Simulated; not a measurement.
# Run report: C, single-point calculation

System: C (Fd-3m, 2 atoms in the cell).
Method: DFT r2SCAN, scalar-relativistic, plane waves, PAW, no spin polarisation.

The structure was built on a prototype by a generator; it need not be a known phase. It belongs to a series of runs on one base structure; here: bands on a fine mesh, Fermi surface. Figures and captions count atoms from 1; the log counts them from 0 in places.

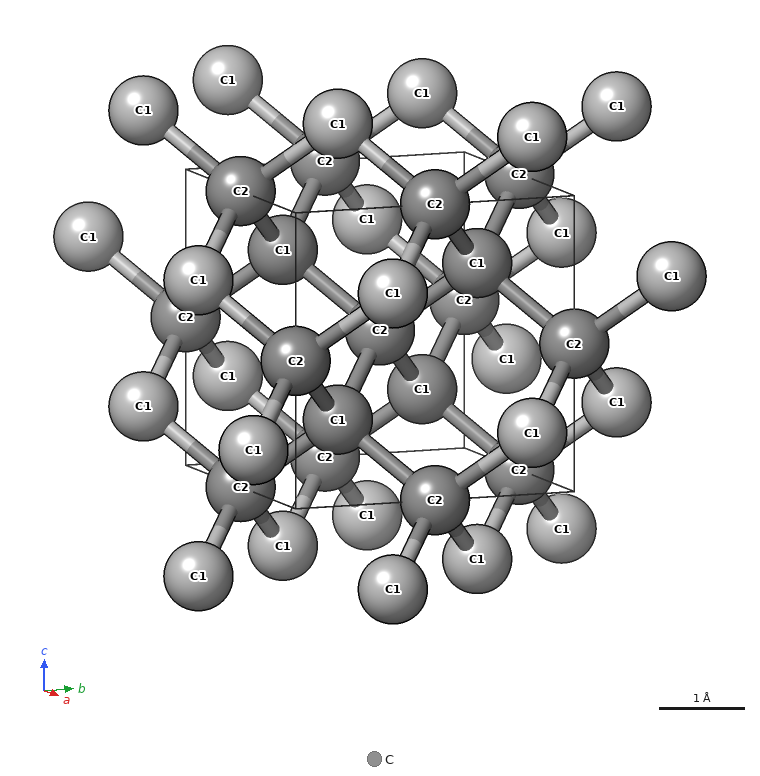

The structure (ball-and-stick view of the cell 4 times as large as that of the calculation, set on its symmetry axes, seen slightly off an axis; neighbours outside the cell are drawn fainter; atoms are numbered from 1 in the order of the input). Near neighbours in the crystal (not all of them lie inside the picture): C has 4 C at 1.54 Å.

Input
```yaml
crystal:
  lattice:
    - [0.0, 1.7749990081, 1.7749990081]
    - [1.7749990081, 0.0, 1.7749990081]
    - [1.7749990081, 1.7749990081, 0.0]
  atoms:
    - { symbol: C, position: [0.75, 0.75, 0.75] }
    - { symbol: C, position: [0.5, 0.5, 0.5] }
basis:
  ecutwfc: 500
  ecutrho_ratio: 4
kpoints:
  mp_grid: { grid: [16, 16, 16] }
hamiltonian:
  xc: r2scan
scf:
  occupations: { method: gaussian, width: 0.05 }
output:
  forces: true
  stress: true
  eigenvalues: true
  eigenstates:
    nscf_kmesh: { grid: [28, 28, 28] }
    de_dk: true
    e_range: [-2.5, 6.886803926744]
  write_density: true
  write_potential: true
  elf: true
  volumetric_format: npy
```

Run on 4 threads of Arm Neoverse V2, 24 GiB of memory available, shared host.

Command:
```bash
dft run input.yaml --threads 4 --pin off --max-ram 9216MiB --backend cpu --events-out ev --progress --plain --runs-dir out
```

Log
```
Engine: dft, aarch64-unknown-linux-gnu
Pseudopotentials: kind: paw
Pseudopotential: C, paw, valence charge 4, recommended cutoff 500 eV (meta_gga), C.paw
Functional definition: r2SCAN
  parameter k0 = 0.174
  parameter k1 = 0.065
  parameter a1 = 4.9479
  exchange = r2scan_x(k0 = k0, k1 = k1, a1 = a1)
  correlation = r2scan_c
Crystal: 2 atoms, lattice volume = 11.185 Å³
Basis set: ecut = 500 eV, 283 PW (Γ), exchange–correlation on 80×80×80 points (64 copies of the dense FFT grid, shifted against one another)
Bands: 8, of which v1, the nominal top of the filled ones, is band 4 counted from 1 (3 counted from 0)
Symmetry: 48 space group operations
Space group: Fd-3m (ITA 227), of the structure as read, at distance tolerance 2.2e-5 Å
k-points: 145 of 4096
Non-local potential: C, projectors of the file, l = 0: 2, l = 1: 2, l = 2: 1
PAW form: soft (Blöchl's): semilocal exchange-correlation on the pseudo side does not see the compensation charge
PAW frozen core: C, regenerated for the run's functional (the file was generated under x = pbe(κ = 0.804, μ = 0.2195149727645171), c = pbe(β = 0.06672455060314922))
PAW one-centre angular grid: C, 302 points (default); XC on 239 of its mesh's 2573 points in the sphere
Initial density: superposition of atomic densities (neutral atoms: chi_scale 0, normalization atom), corrected by the library's trained network
Initial wavefunctions: pseudopotential atomic-orbital guess
Functional: x = r2scan, c = r2scan; τ floored in thin density (d = 2e-4 eV/Å³)
SCF iter   1: F=—  HF=-503.053208 eV  |F-HF|=—  |Δ(HF+E_count)|=         —  Δρ=8.86e-3  dr2=2.39e-3  dr2_τ=3.97e-1  ethr=1.77e-3  ⟨swp⟩=5.1  Hψ=7804  notcnv=0
preconditioner: auto → none  [insulator: Δε(μ)=4.324 eV  Ē_g=20.999 eV  σ=0.050 eV  W_gap=1.00  n_scr=0 (ndim 8)  ℏωp=31.4 eV  f_vac=0.000  D(μ)=0.00/eV (n_scr^D=0)  ε∞_Penn≈3.2]
SCF iter   2: F=—  HF=-503.110273 eV  |F-HF|=—  |Δ(HF+E_count)|=   5.71e-2  Δρ=5.60e-3  dr2=9.69e-4  dr2_τ=5.91e-5  ethr=2.99e-5  ⟨swp⟩=2.0  Hψ=3480  notcnv=0
SCF iter   3: F=—  HF=-503.110302 eV  |F-HF|=—  |Δ(HF+E_count)|=   2.90e-5  Δρ=1.82e-3  dr2=1.10e-4  dr2_τ=1.61e-5  ethr=1.21e-5  ⟨swp⟩=2.0  Hψ=1664  notcnv=0
SCF iter   4: F=—  HF=-503.110333 eV  |F-HF|=—  |Δ(HF+E_count)|=   3.16e-5  Δρ=3.48e-4  dr2=4.00e-6  dr2_τ=2.66e-7  ethr=1.38e-6  ⟨swp⟩=1.6  Hψ=1388  notcnv=0
SCF iter   5: F=—  HF=-503.110336 eV  |F-HF|=—  |Δ(HF+E_count)|=   2.24e-6  Δρ=8.00e-5  dr2=2.14e-7  dr2_τ=2.36e-8  ethr=5.01e-8  ⟨swp⟩=1.6  Hψ=1422  notcnv=0
SCF iter   6: F=—  HF=-503.110336 eV  |F-HF|=—  |Δ(HF+E_count)|=   1.10e-7  Δρ=3.72e-6  dr2=4.40e-10  dr2_τ=6.79e-11  ethr=2.68e-9  ⟨swp⟩=2.2  Hψ=1731  notcnv=0
SCF iter   7: F=-503.110336 eV  HF=-503.110336 eV  |F-HF|=2.33e-12  |Δ(HF+E_count)|=  4.12e-10  Δρ=3.19e-7  dr2=3.24e-12  dr2_τ=5.15e-13  ethr=1.00e-12  ⟨swp⟩=4.3  Hψ=5262  notcnv=0
SCF 1 converged in 7 iterations: F = -503.110336 eV  dr2 = 3.24e-12
  greatest PAW one-centre occupation: 0.660 electrons in one spin orbital (limit 2), on the C atom at site 1 (counted from 0), in its partial waves of l = 0
NSCF: frozen V_eff on 624 k-points
SCF converged after 7 iterations
Free energy (F): -503.110336 eV
Harris-Foulkes:  -503.110336 eV  (|F-HF|=2.33e-12)
Internal energy: -503.110336 eV  (E = F + TS)
E sigma→0 (E₀):  -503.110336 eV
Fermi energy:    15.738179 eV
--- Per-component energies (eV) ---
  E_band       = 31.600584
  E_kinetic    = 185.135896
  E_local      = -120.137632  (includes V_loc(G=0)·N_el)
  E_nonlocal   = 52.697148
  E_hartree    = 26.490496
  E_xc         = -96.123187
  E_vxc        = -132.841400  (∫ρ·V_xc dr)
  E_paw        = -201.521150  (= ΣΔE_a)
  E_vpaw       = -13.242509  (= ΣTr[D̂ρ^β])
  E_aug_tail   = 0.000009  (compensation charges beyond the density's cutoff)
  E_vtau       = 7.008087  (kinetic-family band-sum trace: ∫τ·v_τ [+ j·A + Jᵃ·Aᵃ] dr)
  E_ewald      = -349.602368
  E_core_change = -0.049547  (= ΣΔE_core)
  E_smearing   = -0.000000  (= −TS)
  E_closure    = 0.000000  (closes the sum)
  Σ components = -503.110336   (vs F -503.110336, Δ=0.00e0)
--- Forces (eV/Å), atoms counted from 1 ---
  atom   1  C     -0.00000000     0.00000000    -0.00000000
  atom   2  C     -0.00000000     0.00000000     0.00000000
  max |Σ_I F_I| component: 1.48e-16 eV/Å
--- Stress (GPa, compression-positive) ---
        3.978731       0.000000       0.000000
        0.000000       3.978731      -0.000000
        0.000000       0.000000       3.978731
  P = ⅓ Tr σ = 3.9787 GPa (39.787 kbar)
--- Band table (eV; the first three rows and the last of 145) ---
  k-point 0: bands = ["-9.3236", "13.5450", "13.5450", "13.5450", "19.4651", "19.4651", "19.4651", "27.6565"]
  k-point 1: bands = ["-9.2095", "12.7519", "13.3407", "13.3407", "19.7326", "19.7326", "19.9481", "27.7671"]
  k-point 2: bands = ["-8.8681", "10.9432", "12.8418", "12.8418", "20.3917", "20.3917", "20.8538", "28.0941"]
  k-point 144: bands = ["0.6687", "0.6687", "4.7220", "4.7220", "24.8830", "24.8830", "26.6523", "26.6523"]
--- Fermi surface from the table of eigenstates not read: on its mesh, or on one of the eight of every second point, the electrons fill whole bands (an insulator's do; a metal wants a denser output.eigenstates.nscf_kmesh) ---
```

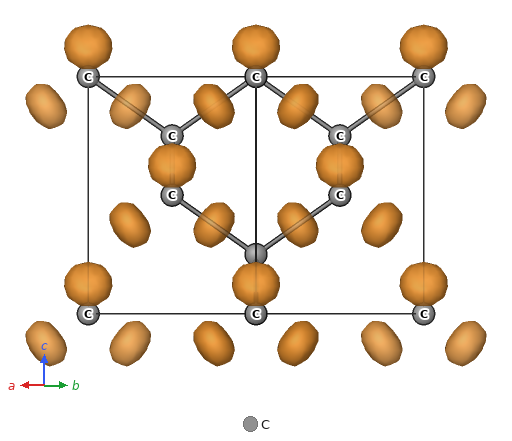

Isosurface of the ELF at 0.85 (orange), seen along [110]. Core shells and regions of very low density are left out. Sticks mark near contacts. The outline is the cell set on symmetry axes. Along the contacts the grid gives the following. The fields are those of the smooth PAW valence density.

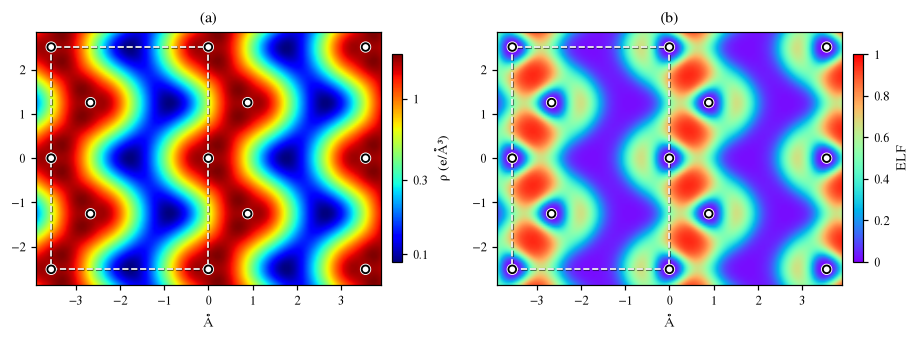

(a) valence charge density (pseudo); (b) ELF on the (011) plane of the conventional cell. Circles mark the nuclei in the plane (C). C–C (1.54 Å): the density is about 1.7 e/Å³ at the midpoint; the ELF peaks at about 0.95 between the atoms (a covalent bond). Away from the nuclei the density in this plane falls to 0.09 e/Å³ at its lowest.

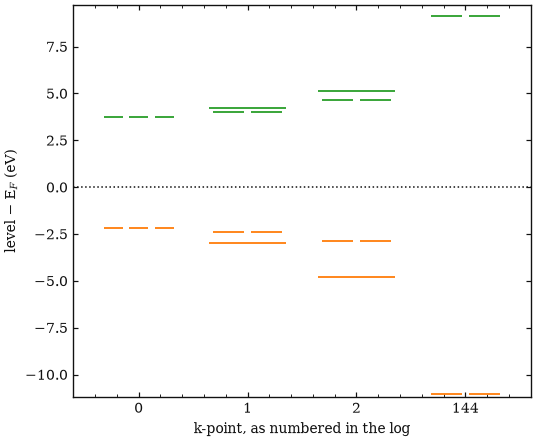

Kohn–Sham levels near the Fermi level (dotted) at the few k-points that the log prints; levels within 0.02 eV of each other stand side by side. Among these points the highest filled and lowest empty levels are 5.92 eV apart; the gap on the full mesh, 4.39 eV, has an edge at a point that isn't printed.

Key numbers

- outcome: converged
- space group (tolerance 0.01 Å): Fd-3m (227)
- electrons treated: 8
- free energy: −503.1103 eV
- Fermi energy: 15.738 eV
- gap on the k-point mesh: 4.39 eV
- pressure: 3.98 GPa
- largest force (length of the vector): under 0.001 eV/Å
- wall time: 1.6 s (CPU time 5.3 s)
- peak memory: 0.32 GiB
